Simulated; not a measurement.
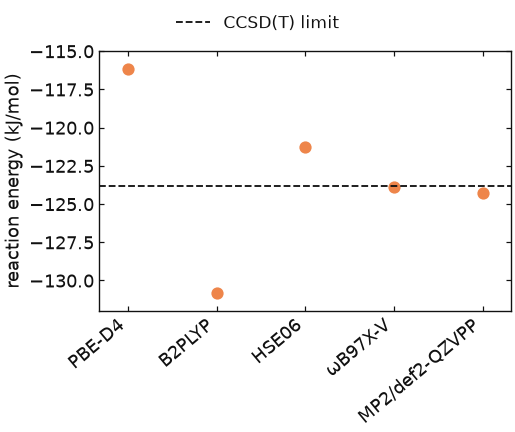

Electronic reaction energy of C₂H₈B₂ (BBCC) + AlH₃O ([OH][AlH2]) → AlB₂H₅O (BB[O][AlH2]) + C₂H₆ (CC) (SMILES in brackets) at several levels (functionals in def2-TZVPP unless a basis is named), isolated molecules at PBE0-D4 triple-zeta geometries, minima by their frequencies, no zero-point or thermal terms. The line is frozen-core CCSD(T) at the basis limit (MP2 extrapolated from triple and quadruple zeta, plus CCSD(T) less MP2 in a smaller set). B2PLYP holds a correlation term that converges slowly with the basis, so part of the distance to the limit is basis error. No dispersion term is added to B2PLYP and HSE06. The distance of MP2/def2-QZVPP to the limit includes basis error.

**What do zero-point energy and temperature add?**

Zero-point change 4.4 kJ/mol; at 298.15 K and 1 bar the CCSD(T) limit plus thermal terms gives an enthalpy of reaction of −118.9 and a free energy of −115.1 kJ/mol (harmonic PBE0-D4 modes, ideal gas).

**Which level comes closest to the line (CCSD(T) limit), and which misses most?**

Closest ωB97X-V (−123.9 kJ/mol), against −123.8 kJ/mol; farthest PBE-D4 (−116.2 kJ/mol).

Caveats: one conformer of each flexible molecule.
